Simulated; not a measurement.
# Electron bands of blue phosphorene bilayer

Blue phosphorene bilayer, with a = 3.257 Å in the plane. The bands below were taken from a PBE calculation by the program (a plane-wave cutoff of 420 eV and 18 × 18 × 1 k-points). Zero is the top of the valence band.

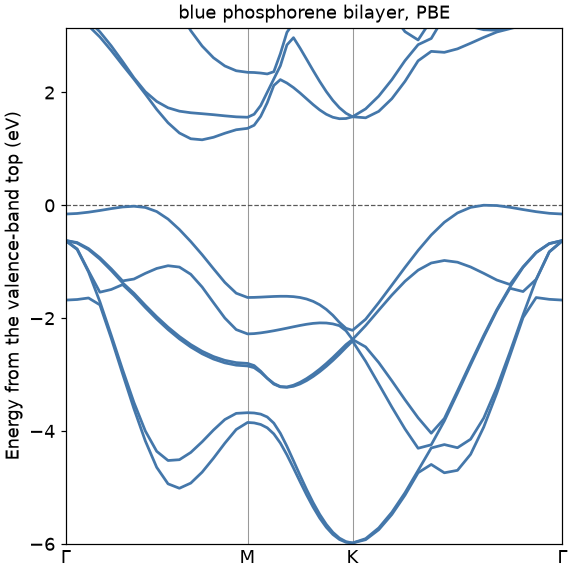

On the lines shown, the highest filled state is between Γ and K (about 37 % of the way from Γ), the lowest empty one between M and Γ (about 25 % of the way from M). That makes an indirect gap of 1.16 eV. Vertical transitions start at 1.71 eV, between M and Γ (about 44 % of the way from M). The uppermost set of filled bands, six in number, spans 6.0 eV on these lines. Gaps from PBE tend to fall short of measured ones, often by a third or more.

| point | highest filled (eV) | lowest empty (eV) | difference (eV) |
| --- | --- | --- | --- |
| Γ | −0.16 | 3.36 | 3.51 |
| M | −1.64 | 1.36 | 3.00 |
| K | −2.22 | 1.57 | 3.79 |

Some of these levels lie outside the frame of the plot.

Cost of the run (SCF, bands and DOS, PBE-D3(BJ), P, 4 atoms, k-mesh 18×18×1, cutoff 420 eV): 21 s of wall time on 2 threads of Intel Xeon at 2.50GHz (Skylake/Cascade Lake), shared host.
